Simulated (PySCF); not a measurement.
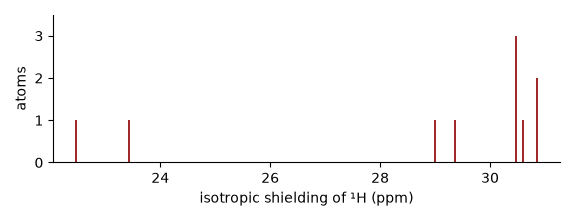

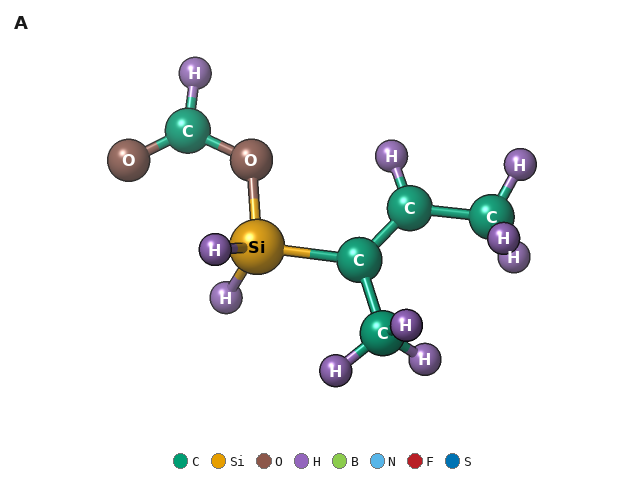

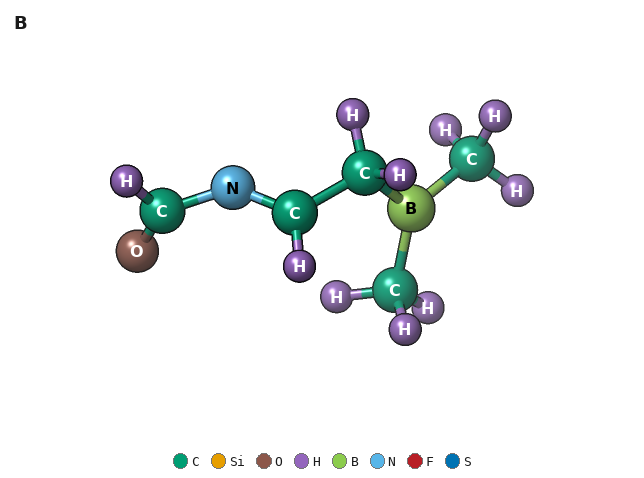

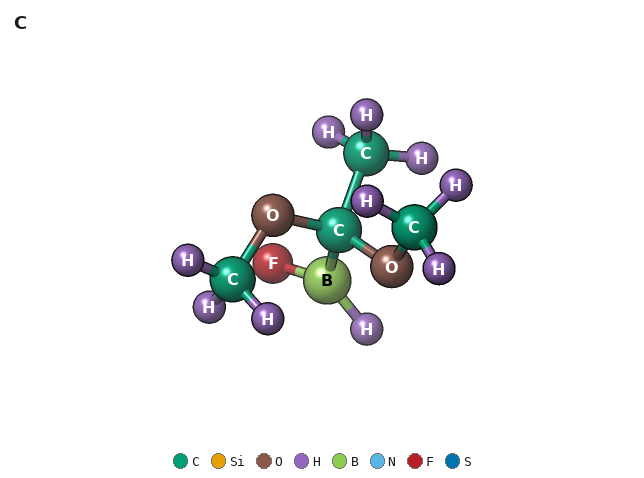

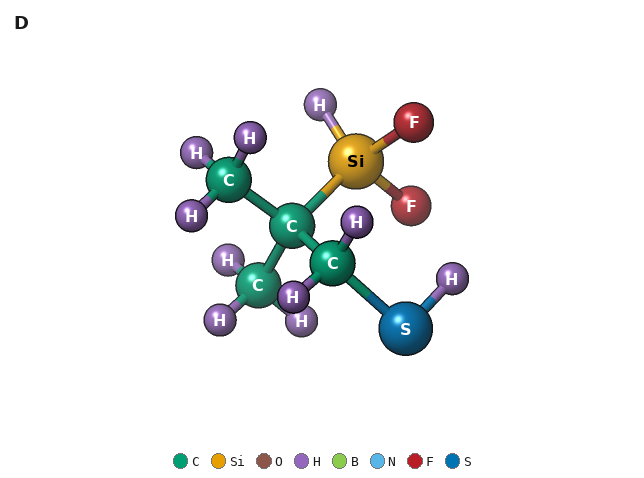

The sticks are computed shieldings of one of the molecules, for one fixed geometry (GFN2-xTB) with near-equal lines merged to their mean. Low shielding means a high chemical shift. Method: GIAO PBE0/pcSseg-1 NMR shielding, non-relativistic, gas phase (PySCF 2.14.0).

Match the spectrum to a structure.

B, `CB(C)C/C=N/C=O`. Its 10 H atoms give lines at 22.47, 23.42, 29.00, 29.36, 30.48 (3 atoms), 30.60, 30.85 (2 atoms) ppm.

The geometry is semi-empirical. Around B, Si such bond lengths and angles can be off by a tenth of an ångström or more and by several degrees, and values that hang on the shape move with them.

Timing: 4 timed runs behind this (PBE0/pcSseg-1 NMR shielding; inputs of 18 atoms) needed 29 to 55 s of wall time each, on one thread of various Arm Neoverse processors. The hosts were shared with other jobs.
